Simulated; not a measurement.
# B on Pd(110), ontop start, 2x2 cell: work function, bands and core levels, part 2 of 4

What would XPS and UPS show for B on Pd(110), ontop start, 2x2 cell? Spin–orbit coupling is left out of the bands unless a step names it.

DFT, PBE, plane-wave PAW, scalar-relativistic; PAW set soft_1.

So far, work function, upper face (eV): step 2 (the clean face) 4.77.

## Step 3: Relaxation

System of this step: B3Pd20. The cell holds 23 atoms: 3 B and 20 Pd. Cell: a = 7.880 Å, b = 5.572 Å, c = 22.522 Å, α = 90.0°, β = 90.0°, γ = 90.0°. It derives from Pd. How the cell was made: adsorbate; added: B; site: ontop; coverage 0.75 monolayer; cell: 2x2; on one face. Regions: ad, 3 atoms (3 B); L1, 4 atoms (4 Pd); L2, 4 atoms (4 Pd); L3, 4 atoms (4 Pd); rest, 8 atoms (8 Pd). Vacuum lies along c.

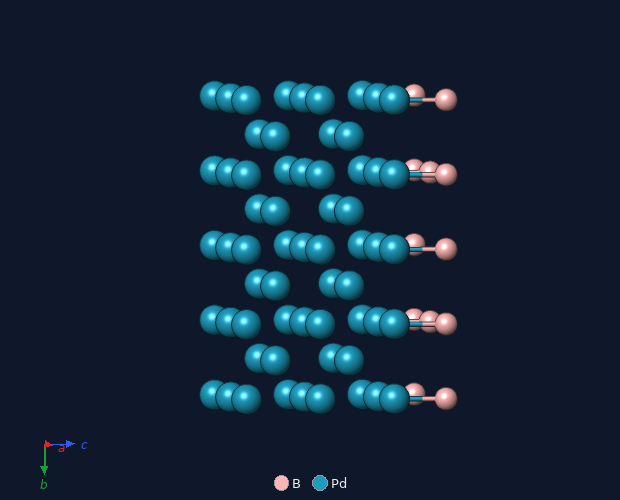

The cell of this step (boron pink, palladium blue). 1×2×1 cells are drawn. Some periodic images of atoms are drawn too.

Levels and vacuum steps follow bond lengths, so the atoms are relaxed first. 12 atoms are held to stand for the bulk. A dipole correction cancels the field between unlike faces.

The input, input.yaml:

```yaml
crystal:
  lattice:
    - [7.88, 0.0, 0.0]
    - [0.0, 5.5720014357, 0.0]
    - [0.0, 0.0, 22.5220014357]
  atoms:
    - { symbol: B, position: [0.001049741, 0.0, 0.666992295] }
    - { symbol: B, position: [0.501781014, 0.5, 0.666992295] }
    - { symbol: B, position: [0.002526967, 0.5, 0.666992295] }
    - { symbol: Pd, position: [0.0, 0.0, 0.580410292] }
    - { symbol: Pd, position: [0.5, 0.0, 0.580410292] }
    - { symbol: Pd, position: [0.0, 0.5, 0.580410292] }
    - { symbol: Pd, position: [0.5, 0.5, 0.580410292] }
    - { symbol: Pd, position: [0.25, 0.25, 0.518559645] }
    - { symbol: Pd, position: [0.75, 0.25, 0.518559645] }
    - { symbol: Pd, position: [0.25, 0.75, 0.518559645] }
    - { symbol: Pd, position: [0.75, 0.75, 0.518559645] }
    - { symbol: Pd, position: [0.0, 0.0, 0.456708998] }
    - { symbol: Pd, position: [0.5, 0.0, 0.456708998] }
    - { symbol: Pd, position: [0.0, 0.5, 0.456708998] }
    - { symbol: Pd, position: [0.5, 0.5, 0.456708998] }
    - { symbol: Pd, position: [0.25, 0.25, 0.394858351] }
    - { symbol: Pd, position: [0.75, 0.25, 0.394858351] }
    - { symbol: Pd, position: [0.25, 0.75, 0.394858351] }
    - { symbol: Pd, position: [0.75, 0.75, 0.394858351] }
    - { symbol: Pd, position: [0.0, 0.0, 0.333007705] }
    - { symbol: Pd, position: [0.5, 0.0, 0.333007705] }
    - { symbol: Pd, position: [0.0, 0.5, 0.333007705] }
    - { symbol: Pd, position: [0.5, 0.5, 0.333007705] }
kpoints:
  mp_grid: { grid: [4, 6, 1] }
scf:
  occupations: { method: fermi_dirac, width: 0.05 }
  n_extra_bands: 17
hamiltonian:
  xc: pbe
  pseudopotentials: { kind: paw, paw: { folder: soft_1 } }
output:
  forces: true
  write_potential: true
  volumetric_format: []
efield:
  axis: 3
  dipole_correction: true
relax:
  f_tol: 0.03
  max_steps: 45
  constraints: [{ sites: [11, 12, 13, 14, 15, 16, 17, 18, 19, 20, 21, 22] }]
```

On the command line:

```sh
$ dft run input.yaml --threads 8 --pin off --max-ram 40960MiB --backend cuda --events-out ev --progress --plain --runs-dir out
```

Numbers of over 12 decimals in the logs are rounded to 6 here.

Log:

```text
[...]
concurrent solve slots: 6 of 8 are kept, ahead of what memory takes: no pass of the eigensolver takes more rounds on 6
[...]
Crystal: 23 atoms, lattice volume = 988.882 Å³
Basis set: ecut = 420 eV, 19323 PW (Γ), exchange–correlation on 108×80×320 points (8 copies of the dense FFT grid, shifted against one another)
Bands: 202, of which v1, the nominal top of the filled ones, is band 185 counted from 1 (184 counted from 0)
Symmetry: 2 space group operations
[...]
k-points: 12 of 24 (time reversal used)
[...]
SCF iter   1: F=—  HF=-139940.306173 eV  |F-HF|=—  |Δ(HF+E_count)|=         —  Δρ=1.19e-1  dr2=3.81e2  ethr=3.10e-3  p=0.000 e·Å  D=7.20e-7 V/Å  ΔV_dip=-0.00 eV  dr2_dipole=5.29e1  V_vac-E_F(+/−)=2.83/2.83 eV  ⟨swp⟩=6.3  Hψ=8739  notcnv=0
[...]
SCF iter   2: F=—  HF=-139941.037729 eV  |F-HF|=—  |Δ(HF+E_count)|=   7.32e-1  Δρ=1.19e-1  dr2=1.28e2  ethr=3.10e-3  p=-0.035 e·Å  D=-6.44e-3 V/Å  ΔV_dip=0.14 eV  dr2_dipole=3.46e0  V_vac-E_F(+/−)=5.19/5.05 eV  ⟨swp⟩=4.0  Hψ=6943  notcnv=0  defer=2
[...]
SCF iter  13: F=-139910.332862 eV  HF=-139910.332869 eV  |F-HF|=6.89e-6  |Δ(HF+E_count)|=   1.38e-6  Δρ=2.15e-5  dr2=9.74e-6  ethr=6.10e-9  p=-0.136 e·Å  D=-2.48e-2 V/Å  ΔV_dip=0.56 eV  dr2_dipole=2.38e-7  V_vac-E_F(+/−)=5.33/4.77 eV  ⟨swp⟩=11.6  Hψ=23580  notcnv=0
SCF 1 converged in 13 iterations: F = -139910.332862 eV  dr2 = 9.74e-6
[...]
relax step   1: F+E_penalty+E_count = -139910.33286167 eV  Δ(F+E_penalty+E_count) = +0.000e0 eV  max|allowed force component| = 2.360e0 eV/Å  Δτ_max = 0.0000 Å  (13 SCF iters, dr2 threshold 2.25e-5 eV, accepted)
[...]
SCF 2 converged in 8 iterations: F = -139910.774170 eV  dr2 = 2.58e-5
relax step   2: F+E_penalty+E_count = -139910.77417000 eV  Δ(F+E_penalty+E_count) = -4.413e-1 eV  max|allowed force component| = 1.378e0 eV/Å  Δτ_max = 0.0902 Å  (8 SCF iters, dr2 threshold 1.00e-4 eV, accepted)
[...]
SCF 3 converged in 7 iterations: F = -139910.891540 eV  dr2 = 4.92e-5
relax step   3: F+E_penalty+E_count = -139910.89153957 eV  Δ(F+E_penalty+E_count) = -1.174e-1 eV  max|allowed force component| = 4.807e-1 eV/Å  Δτ_max = 0.0864 Å  (7 SCF iters, dr2 threshold 1.00e-4 eV, accepted)
[...]
relax step   4: F+E_penalty+E_count = -139910.90270629 eV  Δ(F+E_penalty+E_count) = -1.117e-2 eV  max|allowed force component| = 6.021e-2 eV/Å  Δτ_max = 0.0488 Å  (7 SCF iters, dr2 threshold 2.81e-5 eV, accepted)
[...]
SCF 5 converged in 9 iterations: F = -139910.904652 eV  dr2 = 3.64e-8
relax step   5: F+E_penalty+E_count = -139910.90465215 eV  Δ(F+E_penalty+E_count) = -1.946e-3 eV  max|allowed force component| = 6.326e-3 eV/Å  Δτ_max = 0.0189 Å  (9 SCF iters, accepted)
[...]
SCF converged after 9 iterations
[...]
--- Relaxed structure (5 steps of the walk, 5 accepted, 0 SCFs on fresh bases) ---
  F+E_penalty+E_count = -139910.90465215 eV   max|allowed force component| = 6.326e-3 eV/Å
  atoms:
    - { symbol: B, position: [0.000649597, 0, 0.663541] }
    - { symbol: B, position: [0.499203, 0.5, 0.661366] }
    - { symbol: B, position: [0.000736064, 0.5, 0.663612] }
    - { symbol: Pd, position: [4.745422032085128e-5, 0, 0.583275] }
    - { symbol: Pd, position: [0.499994, 0, 0.577889] }
    - { symbol: Pd, position: [6.496383388838626e-5, 0.5, 0.583345] }
    - { symbol: Pd, position: [0.499981, 0.5, 0.582174] }
    - { symbol: Pd, position: [0.248794, 0.249870, 0.520965] }
    - { symbol: Pd, position: [0.751232, 0.249875, 0.520987] }
    - { symbol: Pd, position: [0.248794, 0.750130, 0.520965] }
    - { symbol: Pd, position: [0.751232, 0.750125, 0.520987] }
    - { symbol: Pd, position: [0.0, 0.0, 0.456709] }
    - { symbol: Pd, position: [0.500000, 0.0, 0.456709] }
    - { symbol: Pd, position: [0.0, 0.5, 0.456709] }
    - { symbol: Pd, position: [0.500000, 0.5, 0.456709] }
    - { symbol: Pd, position: [0.250000, 0.25, 0.394858] }
    - { symbol: Pd, position: [0.75, 0.25, 0.394858] }
    - { symbol: Pd, position: [0.250000, 0.750000, 0.394858] }
    - { symbol: Pd, position: [0.75, 0.750000, 0.394858] }
    - { symbol: Pd, position: [0.0, 0.0, 0.333008] }
    - { symbol: Pd, position: [0.500000, 0.0, 0.333008] }
    - { symbol: Pd, position: [0.0, 0.5, 0.333008] }
    - { symbol: Pd, position: [0.500000, 0.5, 0.333008] }
```

It took 9.1 s on 1 × NVIDIA GB200 with 8 threads of Arm Neoverse V2, shared host; peak memory 1.7 GiB; 24 s of CPU time.

Relaxation path:

```csv
step,energy less that of the first step (eV),largest force component (eV/Å)
1,0.0000,2.3600
2,-0.4413,1.3776
3,-0.5587,0.4807
4,-0.5698,0.0602
5,-0.5718,0.0063
```

The run keeps the 2 symmetry operations that it works with, so distortions that break them were not tested.

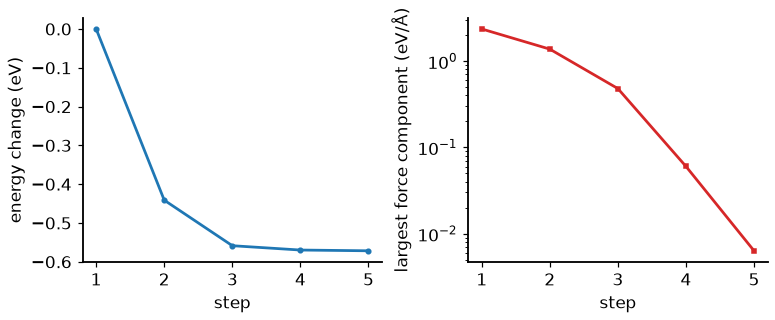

Energy and largest force along the relaxation.

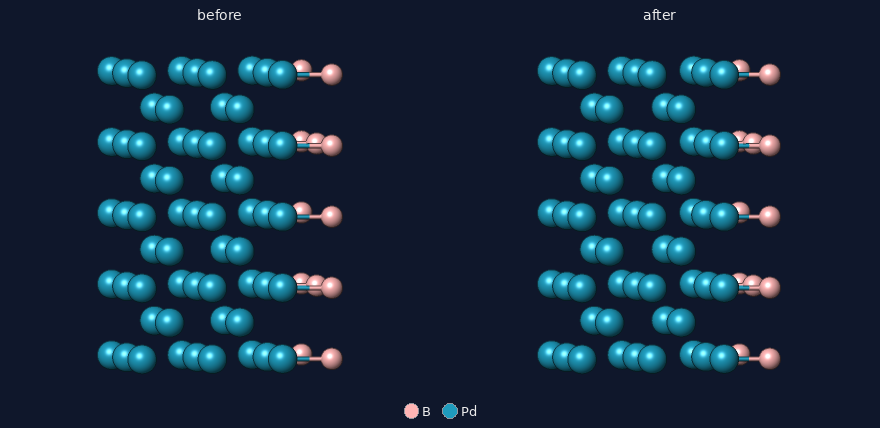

Before and after, at one scale.

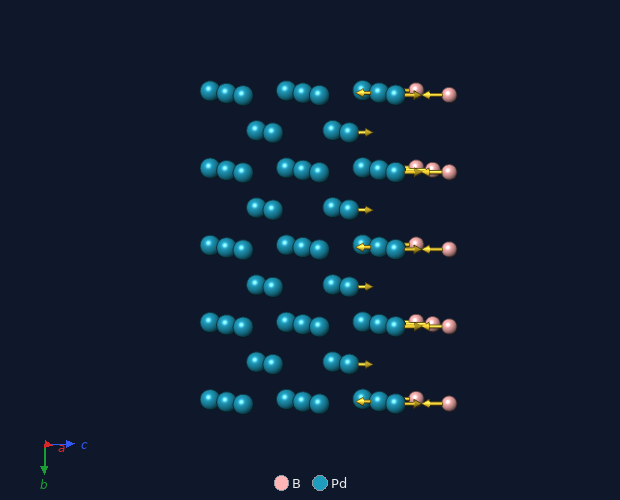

Displacements in the relaxation, exaggerated; the longest in the cell stands for 0.13 Å. 1×2×1 cells are drawn. Some periodic images of atoms are drawn too.

The atoms that moved most (Å):

```csv
atom,dx,dy,dz,length
B2,-0.020,0.000,-0.127,0.128
B1,-0.003,0.000,-0.078,0.078
B3,-0.014,0.000,-0.076,0.077
Pd6,0.001,0.000,0.066,0.066
Pd4,0.000,0.000,0.065,0.065
Pd5,0.000,0.000,-0.057,0.057
Pd11,0.010,0.001,0.055,0.056
Pd9,0.010,-0.001,0.055,0.056
```

This step gave:

* free energy: -139910.9047 eV
* energy at zero smearing: -139910.7315 eV
* smearing term TS: 0.3462 eV
* Fermi energy: 2.637 eV
* symmetry operations: 2
* work function, upper face: 5.372 eV
* work function, lower face: 4.774 eV

The relaxation ends 25 meV an atom lower, with a largest force component of 0.0063 eV/Å on the free atoms. Between step 2 and this run (23 atoms) the value for the work function, upper face moves from 4.77 eV to 5.37 eV (+13 %).

[end of part 2 of 4]

[Logs are printed without paths, hosts, clocks, repeated set-up lines and the standing remarks that a program may print on its own settings, such as how far it seeks lower states.]

[Hosts, paths, dates, database ids (printed as entryN), source tags and the programs' standing remarks are cut or masked in the printed files.]

[Maps of the electrostatic potential energy from the program leave out the sawtooth potential of an applied field or a dipole correction, so their vacuum need not be flat; work functions include it.]
